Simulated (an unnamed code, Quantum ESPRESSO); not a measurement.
# Quantum ESPRESSO and the unnamed code on the carriers of K3SeF (invented, antiperovskite type), part 4 of 5

Aim: do two plane-wave programs agree on the gap, masses and deformation potentials of K3SeF (invented, antiperovskite type)?

Quantum ESPRESSO 7.5 and the unnamed code; DFT PBE, scalar-relativistic, plane waves, GBRV ultrasoft pseudopotentials (the session's first sound run).

So far, electron density-of-states mass at 300 K (m_e): step 5 (transport from the interpolated bands, Quantum ESPRESSO) 0.557.

### Step 7. Zone-centre phonons and dielectric response, Quantum ESPRESSO

Polar scattering is set by the two dielectric constants and the longitudinal optical modes, which linear response at the zone centre gives.

This step: DFT PBE, scalar-relativistic, plane waves, GBRV ultrasoft pseudopotentials (Quantum ESPRESSO 7.5).

The input, ph.in:

```
phonons
&INPUTPH
  prefix = 'x'
  outdir = './tmp'
  fildyn = 'g.dyn'
  tr2_ph = 1.0d-16
  epsil  = .true.
/
0.000000000 0.000000000 0.000000000
```

The input, scf.in:

```
&CONTROL
  calculation = 'scf'
  prefix      = 'x'
  outdir      = './tmp'
  pseudo_dir  = './pseudo'
  tprnfor     = .true.
  tstress     = .true.
/
&SYSTEM
  ibrav       = 0
  nat         = 5
  ntyp        = 3
  ecutwfc     = 45.0
  ecutrho     = 270.0
  occupations = 'fixed'
  nbnd        = 22
/
&ELECTRONS
  conv_thr         = 1.0d-12
  mixing_beta      = 0.7
  electron_maxstep = 100
/
ATOMIC_SPECIES
 F      18.9984  F.upf
 Se     78.9710  Se.upf
 K      39.0983  K.upf
CELL_PARAMETERS angstrom
     6.172543068    0.000000000    0.000000000
     0.000000000    6.172543068    0.000000000
     0.000000000    0.000000000    6.172543068
ATOMIC_POSITIONS crystal
 F      0.000000000   0.000000000   0.000000000
 Se     0.500000000   0.500000000   0.500000000
 K      0.500000000   0.500000000   0.000000000
 K      0.500000000   0.000000000   0.500000000
 K      0.000000000   0.500000000   0.500000000
K_POINTS automatic
 4 4 4 0 0 0
```

Launch:

```console
$ OMP_NUM_THREADS=1 mpirun -n 4 ph.x -nk 4 -in ph.in > ph.out
```

The log of the run:

```text
[banner, memory and clock lines left out]
Program PHONON v.7.5

     ./tmp/x.save/

     IMPORTANT: XC functional enforced from input :
     Exchange-correlation= PBE
                           (   1   4   3   4   0   0   0)
     Any further DFT definition will be discarded
     Please, verify this is what you really want

     G-vector sticks info

     Reading collected, re-writing distributed wavefunctions in ./tmp/

     Number and degeneracy of irreps per q-point
       N         xq(1)         xq(2)         xq(3)   N irreps
       1   0.000000000   0.000000000   0.000000000       5
        3   3   3   3   3

     Calculation of q =    0.0000000   0.0000000   0.0000000

     phonons

     bravais-lattice index     =            0
     lattice parameter (alat)  =      11.6644  a.u.
     unit-cell volume          =    1587.0441 (a.u.)^3
     number of atoms/cell      =            5
     number of atomic types    =            3
     kinetic-energy cut-off    =      45.0000  Ry
     charge density cut-off    =     270.0000  Ry
     convergence threshold     =      1.0E-16
     beta                      =       0.7000
     number of iterations used =            4
     Exchange-correlation= PBE
                           (   1   4   3   4   0   0   0)

     celldm(1)=   11.66442  celldm(2)=    0.00000  celldm(3)=    0.00000
     celldm(4)=    0.00000  celldm(5)=    0.00000  celldm(6)=    0.00000

     crystal axes: (cart. coord. in units of alat)
               a(1) = (  1.0000  0.0000  0.0000 )
               a(2) = (  0.0000  1.0000  0.0000 )
               a(3) = (  0.0000  0.0000  1.0000 )

     reciprocal axes: (cart. coord. in units 2 pi/alat)
               b(1) = (  1.0000  0.0000  0.0000 )
               b(2) = (  0.0000  1.0000  0.0000 )
               b(3) = (  0.0000  0.0000  1.0000 )

     Atoms inside the unit cell:

     Cartesian axes

     site n.  atom      mass           positions (alat units)
        1  F      18.9984   tau(    1) = (    0.00000    0.00000    0.00000  )
        2  Se     78.9710   tau(    2) = (    0.50000    0.50000    0.50000  )
        3  K      39.0983   tau(    3) = (    0.50000    0.50000    0.00000  )
        4  K      39.0983   tau(    4) = (    0.50000    0.00000    0.50000  )
        5  K      39.0983   tau(    5) = (    0.00000    0.50000    0.50000  )

     Computing dynamical matrix for
                    q = (   0.0000000   0.0000000   0.0000000 )

     49 Sym.Ops. (with q -> -q+G )

     G cutoff =  930.5292  ( 119009 G-vectors)     FFT grid: ( 64, 64, 64)
     G cutoff =  620.3528  (  64589 G-vectors)  smooth grid: ( 50, 50, 50)
     number of k points=    10
                       cart. coord. in units 2pi/alat
        k(    1) = (   0.0000000   0.0000000   0.0000000), wk =   0.0312500
        k(    2) = (   0.0000000   0.0000000   0.2500000), wk =   0.1875000
        k(    3) = (   0.0000000   0.0000000  -0.5000000), wk =   0.0937500
        k(    4) = (   0.0000000   0.2500000   0.2500000), wk =   0.3750000
        k(    5) = (   0.0000000   0.2500000  -0.5000000), wk =   0.3750000
        k(    6) = (   0.0000000  -0.5000000  -0.5000000), wk =   0.0937500
        k(    7) = (   0.2500000   0.2500000   0.2500000), wk =   0.2500000
        k(    8) = (   0.2500000   0.2500000  -0.5000000), wk =   0.3750000
        k(    9) = (   0.2500000  -0.5000000  -0.5000000), wk =   0.1875000
        k(   10) = (  -0.5000000  -0.5000000  -0.5000000), wk =   0.0312500

     PseudoPot. # 1 for F  read from file:
     ./pseudo/F.upf
     Pseudo is Ultrasoft, Zval =  7.0
     Using radial grid of  799 points,  4 beta functions with:
                l(1) =   0
                l(2) =   0
                l(3) =   1
                l(4) =   1
     Q(r) pseudized with  8 coefficients,  rinner =    0.950   0.950   0.950

     PseudoPot. # 2 for Se read from file:
     ./pseudo/Se.upf
     Pseudo is Ultrasoft + core correction, Zval =  6.0
     Using radial grid of  877 points,  6 beta functions with:
                l(1) =   0
                l(2) =   0
                l(3) =   1
                l(4) =   1
                l(5) =   2
                l(6) =   2
     Q(r) pseudized with  8 coefficients,  rinner =    1.300   1.300   1.300
                                                       1.300   1.300

     PseudoPot. # 3 for K  read from file:
     ./pseudo/K.upf
     Pseudo is Ultrasoft + core correction, Zval =  9.0
     Using radial grid of  841 points,  6 beta functions with:
                l(1) =   0
                l(2) =   0
                l(3) =   1
                l(4) =   1
                l(5) =   2
                l(6) =   2
     Q(r) pseudized with  6 coefficients,  rinner =    1.500   1.500   1.500
                                                       1.500   1.500

     Mode symmetry, O_h (m-3m)  point group:

     Electric field:
     Dielectric constant
     Born effective charges as d Force / d E

     Atomic displacements:
     There are    5 irreducible representations

     Representation     1      3 modes -  To be done

     Representation     2      3 modes -  To be done

     Representation     3      3 modes -  To be done

     Representation     4      3 modes -  To be done

     Representation     5      3 modes -  To be done

     Alpha used in Ewald sum =   2.5000

     Electric Fields Calculation

      thresh= 1.000E-02 alpha_mix =  0.700 |ddv_scf|^2 =  1.929E-07

      thresh= 4.392E-05 alpha_mix =  0.700 |ddv_scf|^2 =  5.753E-08

      thresh= 2.399E-05 alpha_mix =  0.700 |ddv_scf|^2 =  4.466E-09

      thresh= 6.683E-06 alpha_mix =  0.700 |ddv_scf|^2 =  8.738E-11

      thresh= 9.348E-07 alpha_mix =  0.700 |ddv_scf|^2 =  2.331E-12

      thresh= 1.527E-07 alpha_mix =  0.700 |ddv_scf|^2 =  1.051E-13

      thresh= 3.241E-08 alpha_mix =  0.700 |ddv_scf|^2 =  9.140E-15

      thresh= 9.561E-09 alpha_mix =  0.700 |ddv_scf|^2 =  3.465E-16

      thresh= 1.862E-09 alpha_mix =  0.700 |ddv_scf|^2 =  6.149E-17

     End of electric fields calculation

          Dielectric constant in cartesian axis

          (       2.334248102       0.000000000       0.000000000 )
          (       0.000000000       2.334248102       0.000000000 )
          (       0.000000000       0.000000000       2.334248102 )

          Effective charges (d Force / dE) in cartesian axis without acoustic sum rule applied (asr)

           atom    1  F     Mean Z*:       -1.28679
      Ex  (       -1.28679        0.00000        0.00000 )
      Ey  (        0.00000       -1.28679        0.00000 )
      Ez  (        0.00000        0.00000       -1.28679 )
           atom    2  Se    Mean Z*:       -1.76630
      Ex  (       -1.76630        0.00000        0.00000 )
[...]
Ex  (        1.36918        0.00000        0.00000 )
      Ey  (        0.00000        0.82299        0.00000 )
      Ez  (        0.00000        0.00000        0.82299 )

          Effective charges Sum: Mean:       -0.03794
             -0.03794        0.00000        0.00000
              0.00000       -0.03794        0.00000
              0.00000        0.00000       -0.03794

          Effective charges (d Force / dE) in cartesian axis with asr applied:
           atom    1  F     Mean Z*:       -1.27920
      E*x (       -1.27920        0.00000        0.00000 )
      E*y (        0.00000       -1.27920        0.00000 )
      E*z (        0.00000        0.00000       -1.27920 )
           atom    2  Se    Mean Z*:       -1.75872
      E*x (       -1.75872        0.00000        0.00000 )
      E*y (        0.00000       -1.75872        0.00000 )
      E*z (        0.00000        0.00000       -1.75872 )
           atom    3  K     Mean Z*:        1.01264
      E*x (        0.83058        0.00000        0.00000 )
      E*y (        0.00000        0.83058        0.00000 )
      E*z (        0.00000        0.00000        1.37677 )
           atom    4  K     Mean Z*:        1.01264
      E*x (        0.83058        0.00000        0.00000 )
      E*y (        0.00000        1.37677        0.00000 )
      E*z (        0.00000        0.00000        0.83058 )
           atom    5  K     Mean Z*:        1.01264
      E*x (        1.37677        0.00000        0.00000 )
      E*y (        0.00000        0.83058        0.00000 )
      E*z (        0.00000        0.00000        0.83058 )

     Representation #   1 modes #   1   2   3

     Self-consistent Calculation

      thresh= 1.000E-02 alpha_mix =  0.700 |ddv_scf|^2 =  1.048E-07

      thresh= 3.238E-05 alpha_mix =  0.700 |ddv_scf|^2 =  5.372E-08

      thresh= 2.318E-05 alpha_mix =  0.700 |ddv_scf|^2 =  1.510E-10

      thresh= 1.229E-06 alpha_mix =  0.700 |ddv_scf|^2 =  7.238E-12

      thresh= 2.690E-07 alpha_mix =  0.700 |ddv_scf|^2 =  2.762E-13

      thresh= 5.255E-08 alpha_mix =  0.700 |ddv_scf|^2 =  1.525E-14

      thresh= 1.235E-08 alpha_mix =  0.700 |ddv_scf|^2 =  9.884E-16

[...]
End of self-consistent calculation

     Convergence has been achieved

     Representation #   2 modes #   4   5   6

     Self-consistent Calculation

[...]
End of self-consistent calculation

     Convergence has been achieved

     Representation #   3 modes #   7   8   9

     Self-consistent Calculation

[...]
End of self-consistent calculation

     Convergence has been achieved

     Representation #   4 modes #  10  11  12

     Self-consistent Calculation

[...]
thresh= 3.724E-09 alpha_mix =  0.700 |ddv_scf|^2 =  4.711E-17

     End of self-consistent calculation

     Convergence has been achieved

     Representation #   5 modes #  13  14  15

     Self-consistent Calculation

      thresh= 1.000E-02 alpha_mix =  0.700 |ddv_scf|^2 =  5.972E-08

      thresh= 2.444E-05 alpha_mix =  0.700 |ddv_scf|^2 =  7.649E-09

      thresh= 8.746E-06 alpha_mix =  0.700 |ddv_scf|^2 =  3.557E-11

      thresh= 5.964E-07 alpha_mix =  0.700 |ddv_scf|^2 =  6.345E-13

      thresh= 7.966E-08 alpha_mix =  0.700 |ddv_scf|^2 =  3.080E-15

      thresh= 5.550E-09 alpha_mix =  0.700 |ddv_scf|^2 =  1.541E-16

      thresh= 1.241E-09 alpha_mix =  0.700 |ddv_scf|^2 =  5.465E-19

     End of self-consistent calculation

     Convergence has been achieved

     Number of q in the star =    1
     List of q in the star:
          1   0.000000000   0.000000000   0.000000000

          Dielectric constant in cartesian axis

          (       2.334248102       0.000000000       0.000000000 )
          (       0.000000000       2.334248102       0.000000000 )
          (       0.000000000       0.000000000       2.334248102 )

          Effective charges (d Force / dE) in cartesian axis without acoustic sum rule applied (asr)

           atom    1  F     Mean Z*:       -1.28679
      Ex  (       -1.28679        0.00000        0.00000 )
      Ey  (        0.00000       -1.28679        0.00000 )
      Ez  (        0.00000        0.00000       -1.28679 )
           atom    2  Se    Mean Z*:       -1.76630
      Ex  (       -1.76630        0.00000        0.00000 )
      Ey  (        0.00000       -1.76630        0.00000 )
      Ez  (        0.00000        0.00000       -1.76630 )
           atom    3  K     Mean Z*:        1.00505
      Ex  (        0.82299        0.00000        0.00000 )
      Ey  (        0.00000        0.82299        0.00000 )
      Ez  (        0.00000        0.00000        1.36918 )
           atom    4  K     Mean Z*:        1.00505
      Ex  (        0.82299        0.00000        0.00000 )
      Ey  (        0.00000        1.36918        0.00000 )
      Ez  (        0.00000        0.00000        0.82299 )
           atom    5  K     Mean Z*:        1.00505
      Ex  (        1.36918        0.00000        0.00000 )
      Ey  (        0.00000        0.82299        0.00000 )
      Ez  (        0.00000        0.00000        0.82299 )

          Effective charges Sum: Mean:       -0.03794
             -0.03794        0.00000        0.00000
              0.00000       -0.03794        0.00000
              0.00000        0.00000       -0.03794

          Effective charges (d Force / dE) in cartesian axis with asr applied:
           atom    1  F     Mean Z*:       -1.27920
      E*x (       -1.27920        0.00000        0.00000 )
      E*y (        0.00000       -1.27920        0.00000 )
      E*z (        0.00000        0.00000       -1.27920 )
           atom    2  Se    Mean Z*:       -1.75872
      E*x (       -1.75872        0.00000        0.00000 )
      E*y (        0.00000       -1.75872        0.00000 )
      E*z (        0.00000        0.00000       -1.75872 )
           atom    3  K     Mean Z*:        1.01264
      E*x (        0.83058        0.00000        0.00000 )
      E*y (        0.00000        0.83058        0.00000 )
      E*z (        0.00000        0.00000        1.37677 )
           atom    4  K     Mean Z*:        1.01264
      E*x (        0.83058        0.00000        0.00000 )
      E*y (        0.00000        1.37677        0.00000 )
      E*z (        0.00000        0.00000        0.83058 )
           atom    5  K     Mean Z*:        1.01264
      E*x (        1.37677        0.00000        0.00000 )
      E*y (        0.00000        0.83058        0.00000 )
      E*z (        0.00000        0.00000        0.83058 )

     Diagonalizing the dynamical matrix

     q = (    0.000000000   0.000000000   0.000000000 )

 **************************************************************************
     freq (    1) =      -2.797462 [THz] =     -93.313289 [cm-1]
     freq (    2) =      -2.797462 [THz] =     -93.313289 [cm-1]
     freq (    3) =      -2.797462 [THz] =     -93.313289 [cm-1]
     freq (    4) =      -1.284522 [THz] =     -42.847036 [cm-1]
     freq (    5) =      -1.284522 [THz] =     -42.847036 [cm-1]
     freq (    6) =      -1.284522 [THz] =     -42.847036 [cm-1]
     freq (    7) =       0.269584 [THz] =       8.992360 [cm-1]
     freq (    8) =       0.269584 [THz] =       8.992360 [cm-1]
     freq (    9) =       0.269584 [THz] =       8.992360 [cm-1]
     freq (   10) =       2.438929 [THz] =      81.353926 [cm-1]
     freq (   11) =       2.438929 [THz] =      81.353926 [cm-1]
     freq (   12) =       2.438929 [THz] =      81.353926 [cm-1]
     freq (   13) =       5.914178 [THz] =     197.275754 [cm-1]
     freq (   14) =       5.914178 [THz] =     197.275754 [cm-1]
     freq (   15) =       5.914178 [THz] =     197.275754 [cm-1]
 **************************************************************************

     Mode symmetry, O_h (m-3m)  point group:

     freq (   1-   3) =        -93.3  [cm-1]   --> T_1u G_15  G_4- I
     freq (   4-   6) =        -42.8  [cm-1]   --> T_2u G_25  G_5-
     freq (   7-   9) =          9.0  [cm-1]   --> T_1u G_15  G_4- I
     freq (  10-  12) =         81.4  [cm-1]   --> T_1u G_15  G_4- I
     freq (  13-  15) =        197.3  [cm-1]   --> T_1u G_15  G_4- I
```

Hardware: 4 MPI ranks of AMD EPYC 9R14 (Zen 4), shared host.

ε∞:

```
2.33 0.00 0.00
0.00 2.33 0.00
0.00 0.00 2.33
```

Born charge (rows field, columns displacement), before the sum rule (e), principal values of the symmetric part by kind of site:

```tsv
atom	atoms with these values	low	middle	high	mean
F1	1	-1.29	-1.29	-1.29	-1.29
Se2	1	-1.77	-1.77	-1.77	-1.77
K3	3	0.82	0.82	1.37	1.01
```

In full for Se2:

```
-1.77  0.00  0.00
 0.00 -1.77  0.00
 0.00  0.00 -1.77
```

Normalised displacements of the dynamical-matrix file; no sum rule. Modes at Γ, with each element's share of the kinetic energy (negative means imaginary):

```tsv
mode	frequency (cm⁻¹)	symmetry	F %	Se %	K %
1	-93.3	T_1u G_15 G_4- I	70	1	29
2	-93.3	T_1u G_15 G_4- I	70	1	29
3	-93.3	T_1u G_15 G_4- I	70	1	29
4	-42.8	T_2u G_25 G_5-	0	0	100
5	-42.8	T_2u G_25 G_5-	0	0	100
6	-42.8	T_2u G_25 G_5-	0	0	100
7	9.0	T_1u G_15 G_4- I	8	37	55
8	9.0	T_1u G_15 G_4- I	8	37	55
9	9.0	T_1u G_15 G_4- I	8	37	55
10	81.4	T_1u G_15 G_4- I	21	36	42
11	81.4	T_1u G_15 G_4- I	21	36	42
12	81.4	T_1u G_15 G_4- I	21	36	42
13	197.3	T_1u G_15 G_4- I	0	26	74
14	197.3	T_1u G_15 G_4- I	0	26	74
15	197.3	T_1u G_15 G_4- I	0	26	74
```

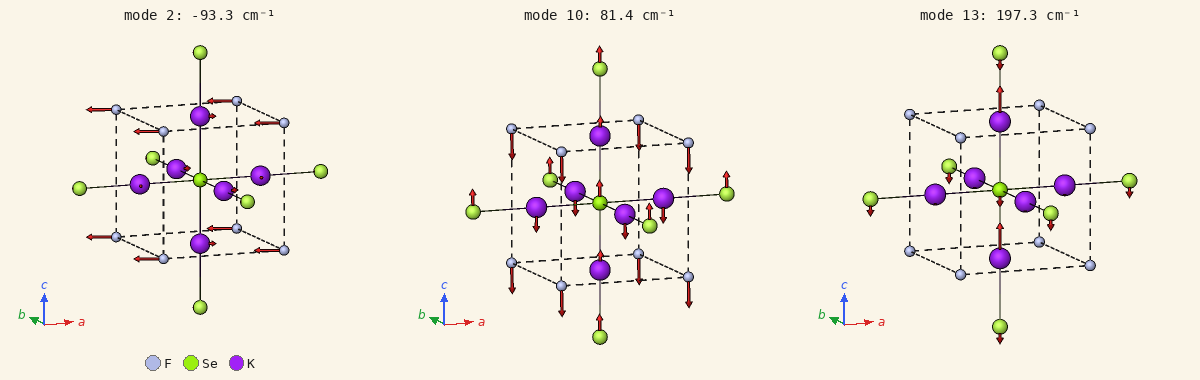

Displacement patterns of modes 2, 10 and 13 at Γ; arrows are exaggerated. Some periodic images of atoms are drawn too.

[end of part 4 of 5]

[Launcher and loader lines and one remark on files are left out of these logs.]

[Logs are printed without paths, hosts, clocks, repeated set-up lines and the standing remarks that a program may print on its own settings, such as how far it seeks lower states.]

[Hosts, paths, dates, database ids (printed as entryN), source tags and the programs' standing remarks are cut or masked in the printed files.]
